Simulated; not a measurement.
# Single-point calculation of SnH2F (charge −1)

System: SnH2F, charge −1.
Method: wB97M-V/def2-TZVPP, RKS, core potentials def2-TZVPP.

The geometry was optimised with B3LYP/def2-SVP.

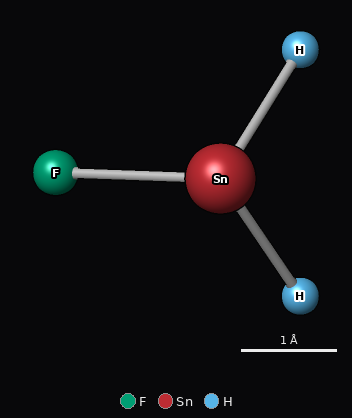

Fig. 1: The structure as given in the input (ball-and-stick view, seen on its broad side). Sticks mark near contacts.

Input
```yaml
basis:
  gaussian: {orbitals: def2-TZVPP}
crystal:
  periodic: [false, false, false]
  atoms:
    - {symbol: F, position_ang: [-1.581897, -0.173817, 0.691628]}
    - {symbol: Sn, position_ang: [-0.080733, -0.377924, -0.670305]}
    - {symbol: H, position_ang: [1.214358, -0.872191, 0.538383]}
    - {symbol: H, position_ang: [0.503772, 1.363532, -0.579906]}
total_charge: -1
hamiltonian: {xc: {name: wB97M-V}}
```

Launched with:
```bash
dft run in.yaml --threads 1 --pin off --max-ram 3480MiB --events-out events.jsonl --progress --plain --runs-dir runs
```

What the program printed
```
Functional definition: wB97M-V
  name "wB97M-V"
  parameter omega = 0.3/bohr
  parameter cx = 0.15
  parameter cx01 = 1.007
  parameter cx10 = 0.259
  parameter css00 = 0.443
  parameter css04 = -1.437
  parameter css10 = -4.535
  parameter css20 = -3.390
  parameter css43 = 4.278
  parameter cos00 = 1.000
  parameter cos10 = 1.358
  parameter cos20 = 2.924
  parameter cos21 = -8.812
  parameter cos60 = -1.390
  parameter cos61 = 9.142
  parameter b = 6.0
  parameter c = 0.01
  gx(w, u) = 1 - cx + cx01*u + cx10*w
  gss(w, u) = css00 + css04*u^4 + css10*w + css20*w^2 + css43*w^4*u^3
  gos(w, u) = cos00 + cos10*w + (cos20 + cos21*u)*w^2 + (cos60 + cos61*u)*w^6
  exchange = spin_sum(e_x_unif_sr(omega)*gx(b97_w, b97_u_x)) + cx*exact_x_sr(omega) + exact_x_lr(omega)
  correlation = spin_sum(e_c_pw_mod_same_spin*gss(b97_w, b97_u_same))
      + integral(e_c_pw_mod_opposite_spin*gos(b97_w_opposite, b97_u_opposite)) + vv10(b, c)
706 factors; their error is unknown
153 factors; integrals over basis functions are off by at most 3.4e-5 eV
mean field evaluation 1: about -8579.6494 eV, gradient 3.5e1 eV
mean field evaluation 2: about -8579.4708 eV, gradient 4.2e1 eV
mean field evaluation 4: about -8581.6464 eV, gradient 1.2e0 eV
mean field evaluation 8: about -8581.7041 eV, gradient 3.4e-2 eV
mean field evaluation 16: about -8581.7041 eV, gradient 2.2e-5 eV
mean field -8581.70407982 eV, -315.3718080455 hartree, gradient 2.2e-5 eV, S^2 0.000000; 0 other end points of the search recorded, 0 dependent functions left out
reference -8581.70412845 eV, -315.3718098325 hartree; 17, 17 occupied and 92, 92 virtual orbitals, 706 factors
Total energy: -8581.70412845 eV, -315.3718098325 hartree
```

Results in brief

| quantity | value |
| --- | --- |
| outcome | converged |
| total energy | −315.371810 hartree |
| basis functions | 109 |
| SCF solution under orbital rotations | stable |
| hardware | 1 thread of Intel Xeon @ 2.50GHz (Skylake/Cascade Lake), 32 GiB of memory available, shared host |
| wall time | 5.4 s |
| peak memory | 0.22 GiB |
